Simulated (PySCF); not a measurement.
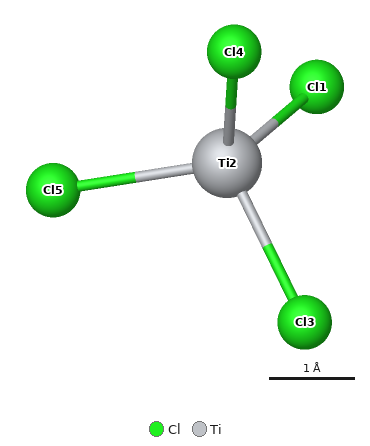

**Figure 1.** The input geometry of run 1 (ball-and-stick view, seen at a tilt; atoms are numbered from 1 in the order of the input). Sticks mark near contacts. Bond lengths as drawn: Cl–Ti 2.16 Å.

## Two runs on TiCl₄

System: TiCl₄.
Method of run 1: TDDFT PBE0/def2-TZVPD, vertical, gas phase, core orbitals frozen in the response (PySCF 2.14.0).

The geometry comes from this level: PBE0-D3(BJ)/def2-TZVP. Text and figures count atoms from 1; the logs count them from 0 in places.

The input, run 1:
```
{"job": {"kind": "uv", "xc": "PBE0", "basis": "def2-TZVPD", "nstates": 3, "ntriplets": 0, "dynamic": true}, "charge": 0, "multiplicity": 1}
Cl     1.869701    -0.790028     0.735630
Ti    -0.001048     0.001244    -0.001507
Cl    -1.042863    -1.532418    -1.112730
Cl    -1.219739     0.630006     1.668980
Cl     0.393579     1.691946    -1.290064
```

The first line tells a small driver script what to run in PySCF; the rest is the geometry in Å.

Hardware: 4 threads of AMD EPYC (Zen 3), 189 GiB of memory available, shared host.

Output (run 1):
```
coarse grid: 32720 points
cycle   1  E = -2689.6183134906  dE =  3.982e-01  |g| = 8.336e-01  |ddm| = 2.347e+00
cycle   2  E = -2680.8204377093  dE =  8.798e+00  |g| = 8.017e+00  |ddm| = 2.872e+00
cycle   3  E = -2689.5720388590  dE = -8.752e+00  |g| = 1.104e+00  |ddm| = 2.045e+00
cycle   4  E = -2689.7876694853  dE = -2.156e-01  |g| = 1.573e-01  |ddm| = 4.361e-01
cycle   5  E = -2689.7914455712  dE = -3.776e-03  |g| = 6.352e-02  |ddm| = 6.457e-02
cycle   6  E = -2689.7923535436  dE = -9.080e-04  |g| = 8.303e-03  |ddm| = 3.614e-02
cycle   7  E = -2689.7923678205  dE = -1.428e-05  |g| = 1.917e-03  |ddm| = 4.764e-03
cycle   8  E = -2689.7923686422  dE = -8.217e-07  |g| = 2.920e-04  |ddm| = 1.188e-03
final grid: 60240 points
cycle   9  E = -2689.7923656994  dE =  2.667e-08  |g| = 7.842e-04  |ddm| = 1.422e-03
cycle  10  E = -2689.7923640316  dE =  1.668e-06  |g| = 2.890e-03  |ddm| = 1.916e-03
cycle  11  E = -2689.7923658287  dE = -1.797e-06  |g| = 1.990e-04  |ddm| = 1.493e-03
cycle  12  E = -2689.7923658391  dE = -1.046e-08  |g| = 1.738e-05  |ddm| = 1.749e-04
cycle  13  E = -2689.7923658393  dE = -1.078e-10  |g| = 5.346e-06  |ddm| = 1.984e-05
converged SCF energy = -2689.7923658393

Static polarisability (au): isotropic 94.352, principal 94.265 94.329 94.463

Singlet excitations
state   eV       nm        f      main configurations
  1   4.3381    285.8   0.00000   H->L 0.61, H->L+1 0.16, H-1->L 0.13
  2   4.3387    285.8   0.00000   H-1->L 0.43, H-1->L+1 0.39, H-2->L 0.09
  3   4.3402    285.7   0.00000   H-2->L+1 0.77, H->L+1 0.14
```

Run 2 used a changed input.

The two runs side by side:

| quantity | run 1 | run 2 |
| --- | --- | --- |
| outcome | converged | converged |
| total energy (hartree) | −2689.792366 | −2690.678168 |
| HOMO (eV) | −9.65 | −10.97 |
| LUMO (eV) | −3.78 | −2.75 |
| dipole moment (D) | 0.00 | 0.00 |
| lowest excitation (eV) | 4.34 | 4.45 |
| SCF iterations | 13 | 14 |
| basis functions | 232 | 232 |
| wall time (shared host) | 58 s | 68 s |

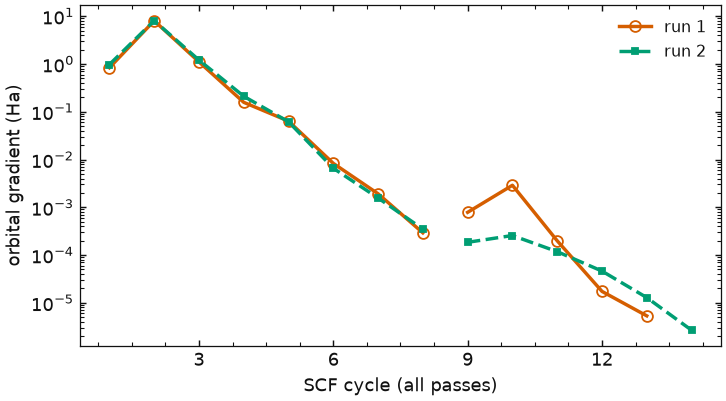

**Figure 2.** Convergence of the two runs: orbital gradient against the SCF cycle. A break in a curve parts two SCF passes (coarse and final grid). Run 1 takes 13 cycles in all, and run 2 takes 14.

What was changed in the input?

The change (lines with − go, lines with + come):
```diff
-"xc": "PBE0"
+"xc": "CAM-B3LYP"
```

The total energies belong to different methods, so their difference says nothing on which is more stable or more accurate. The HOMO goes from −9.65 to −10.97 eV. The LUMO goes from −3.78 to −2.75 eV. The lowest excitation goes from 4.34 to 4.45 eV. The functional changes from PBE0 to CAM-B3LYP. The SCF takes 14 iterations against 13.

Output (run 2):
```
coarse grid: 32720 points
cycle   1  E = -2690.4148373059  dE =  4.157e-01  |g| = 9.721e-01  |ddm| = 2.288e+00
cycle   2  E = -2682.0695059943  dE =  8.345e+00  |g| = 8.038e+00  |ddm| = 2.964e+00
cycle   3  E = -2690.4185168112  dE = -8.349e+00  |g| = 1.205e+00  |ddm| = 1.979e+00
cycle   4  E = -2690.6699105417  dE = -2.514e-01  |g| = 2.103e-01  |ddm| = 4.625e-01
cycle   5  E = -2690.6773812474  dE = -7.471e-03  |g| = 6.164e-02  |ddm| = 9.078e-02
cycle   6  E = -2690.6782154221  dE = -8.342e-04  |g| = 6.565e-03  |ddm| = 4.080e-02
cycle   7  E = -2690.6782280002  dE = -1.258e-05  |g| = 1.566e-03  |ddm| = 5.176e-03
cycle   8  E = -2690.6782294175  dE = -1.417e-06  |g| = 3.497e-04  |ddm| = 2.582e-03
final grid: 60240 points
cycle   9  E = -2690.6781677941  dE = -2.248e-07  |g| = 1.850e-04  |ddm| = 1.526e-03
cycle  10  E = -2690.6781678164  dE = -2.227e-08  |g| = 2.566e-04  |ddm| = 3.711e-04
cycle  11  E = -2690.6781678302  dE = -1.379e-08  |g| = 1.179e-04  |ddm| = 1.937e-04
cycle  12  E = -2690.6781678361  dE = -5.868e-09  |g| = 4.623e-05  |ddm| = 1.201e-04
cycle  13  E = -2690.6781678376  dE = -1.543e-09  |g| = 1.289e-05  |ddm| = 9.433e-05
cycle  14  E = -2690.6781678377  dE = -5.821e-11  |g| = 2.680e-06  |ddm| = 1.575e-05
converged SCF energy = -2690.6781678377

Static polarisability (au): isotropic 94.249, principal 94.163 94.222 94.362

Singlet excitations
state   eV       nm        f      main configurations
  1   4.4483    278.7   0.00000   H->L 0.59, H->L+1 0.19, H-2->L 0.12
  2   4.4488    278.7   0.00000   H-1->L 0.54, H-1->L+1 0.32, H-2->L 0.08
  3   4.4505    278.6   0.00000   H-2->L+1 0.76, H->L+1 0.17
```
